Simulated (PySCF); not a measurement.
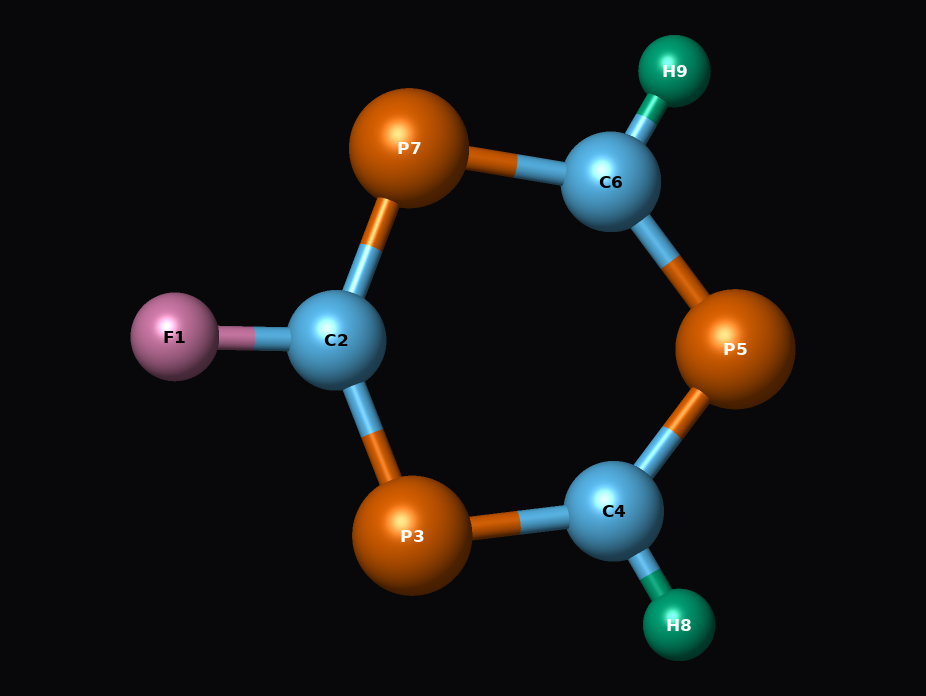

The computed structure is the end point of a GFN2-xTB optimisation. No frequency run is at hand to confirm it as a minimum. Method: B3LYP/pcJ-1 indirect spin-spin coupling, non-relativistic, gas phase (PySCF 2.14.0). Isotopes: 13C, 19F, 1H, 31P.

Give the spin–spin coupling constants of these pairs, with the number of bonds between them: C2/P3, C2/C6, P3/H8, P3/P7, C2/H9, C2/H8, C4/P7.

```tsv
pair	bonds apart	J (Hz)
C2, P3	1	−82.7
C2, C6	2	−1.5
P3, H8	2	41.9
P3, P7	2	−3.7
C2, H9	3	15.4
C2, H8	3	15.4
C4, P7	3	21.2
```

The geometry is semi-empirical. Around P such bond lengths and angles can be off by a tenth of an ångström or more and by several degrees, and values that hang on the shape move with them.

Run time: the B3LYP/pcJ-1 indirect spin-spin coupling run behind this (9 atoms in its input) took 62 s of wall time on one thread (processor not recorded).
